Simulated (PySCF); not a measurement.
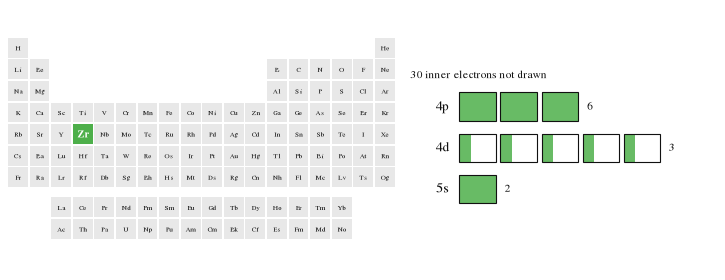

**Figure 1.** Left, the place of zirconium in the periodic table; right, the outer shells of the nominal configuration: a box for each of the 2l + 1 orbitals, shaded by the share of the shell that is filled, with the electron count at the right.

**Zr⁻: atomic calculation**

Zr⁻, configuration 1s2 2s2 2p6 3s2 3p6 3d10 4s2 4p6 4d3 5s2, multiplicity 4. Computed at this level: unrestricted HF, aug-cc-pVTZ-DK, spin-free X2C-1e, Gaussian nucleus (PySCF).

**Input**
```python
from pyscf import gto, scf, dft, mp, cc
import basis_set_exchange as bse
mol = gto.M(atom="Zr 0 0 0", charge=-1, spin=3, symmetry="D2h",
            basis=gto.basis.parse(bse.get_basis("aug-cc-pVTZ-DK", elements=["Zr"], fmt="nwchem")),
            nucmod="G")
mf = scf.UHF(mol).sfx2c1e()
mf.irrep_nelec = {'Ag': (7, 7), 'B1g': (2, 1), 'B2g': (2, 1), 'B3g': (2, 1), 'B1u': (3, 3), 'B2u': (3, 3), 'B3u': (3, 3)}
mf.kernel()
```

The script is an equivalent of what the driver set up; the driver started from orbitals of its own, so the log can be shorter than this script's would be, and it computed the properties (radii, ⟨L²⟩, response) afterwards. It held the occupations shell by shell, which the script's counts by irreducible representation don't always enforce.

**The program's output (extracts)**
```
damping factor = 0
level_shift factor = 0
DIIS = <class 'pyscf.scf.diis.CDIIS'>
diis_start_cycle = 1
diis_space = 10
diis_damp = 0
SCF conv_tol = 1e-09
SCF conv_tol_grad = None
number electrons alpha = 22  beta = 19
cycle= 1 E= -3596.08332174001  delta_E= -0.00457  |g|= 0.022  |ddm|= 0.0472
cycle= 2 E= -3596.08354222969  delta_E= -0.00022  |g|= 0.00528  |ddm|= 0.012
cycle= 3 E= -3596.08355764753  delta_E= -1.54e-05  |g|= 0.000748  |ddm|= 0.0115
cycle= 4 E= -3596.08355832103  delta_E= -6.73e-07  |g|= 0.000335  |ddm|= 0.00497
cycle= 5 E= -3596.08355863878  delta_E= -3.18e-07  |g|= 7.81e-05  |ddm|= 0.00744
cycle= 6 E= -3596.08355868316  delta_E= -4.44e-08  |g|= 2.12e-05  |ddm|= 0.00579
cycle= 7 E= -3596.0835586892  delta_E= -6.05e-09  |g|= 1.43e-05  |ddm|= 0.00254
cycle= 8 E= -3596.08355869393  delta_E= -4.72e-09  |g|= 5.61e-06  |ddm|= 0.00349
cycle= 9 E= -3596.08355869454  delta_E= -6.17e-10  |g|= 7.04e-07  |ddm|= 0.0014
converged SCF energy = -3596.08355869454  <S^2> = 4.1926759  2S+1 = 4.2155312
```

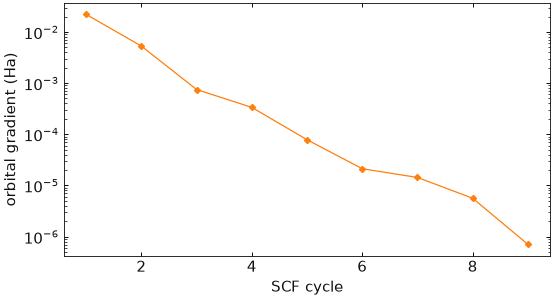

**Figure 2.** Convergence: orbital gradient against the SCF cycle. The residual falls at every step. It goes from 0.022 to 7.0×10⁻⁷ in 9 steps.

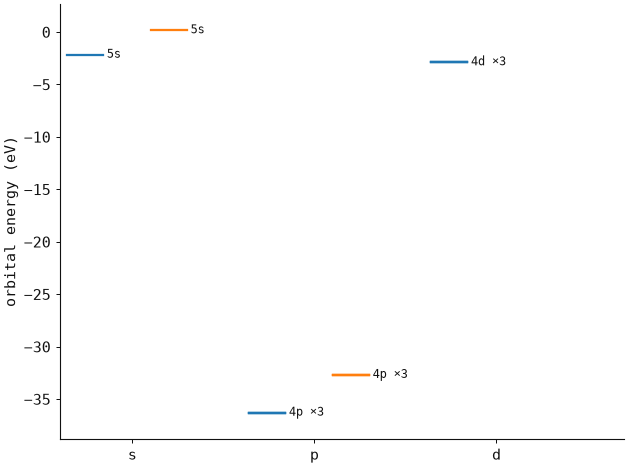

**Figure 3.** Orbital energies of the mean field, from the top down to −36.3 eV, by angular momentum, α spin at the left of each column and β at the right; ×n counts the orbitals under one label. The highest filled orbital is 5s β at 0.165 eV, the lowest empty one p β at 2.46 eV. A filled level above zero isn't a property of the atom (see the remarks).

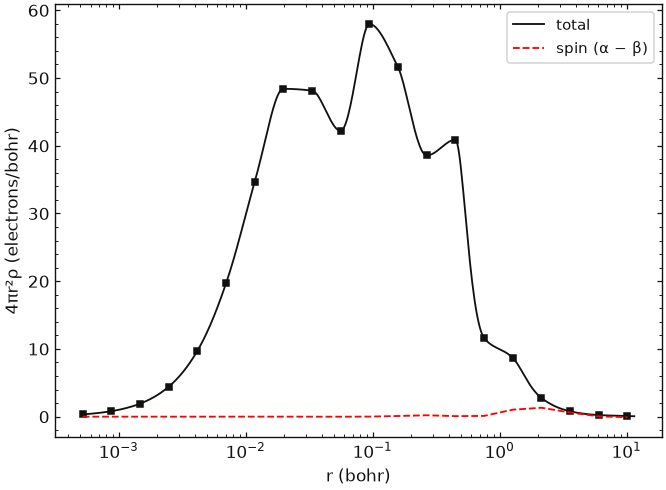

**Figure 4.** Spherically averaged radial density 4πr²ρ of the mean field and its spin part; markers are the stored points, which are sparse, and the line is a monotone interpolation between them. The largest stored value is 58.0 electrons/bohr at r = 0.094 bohr. Root-mean-square radii of the shells: 3d 0.495, 3p 0.496, 4s 1.31, 4p 1.49, 4d 2.70, 5s 7.07 bohr. That of 5s is set by the basis, since the level lies above zero.

**Summary**

```tsv
quantity	value
outcome	converged; a filled orbital lies above zero
total energy	−3596.0836 hartree
⟨S²⟩	4.193
⟨L²⟩	12.05
SCF iterations	9
hardware	1 CPU thread, shared host
CPU time	3.4 s (integrals apart)
```

**Notes**

The highest filled orbital (5s, 0.165 eV) lies above zero. Hartree–Fock in this basis doesn't bind the extra electron, and only the finite basis holds it. Radii and densities are those of the two-component orbitals, without the picture-change correction, so the innermost s shells come out slightly too small (about 1 % for 1s near Z = 40, more for heavier atoms). ⟨S²⟩ is 4.19 where a pure state of this multiplicity has 3.75, so the determinant is spin-contaminated.
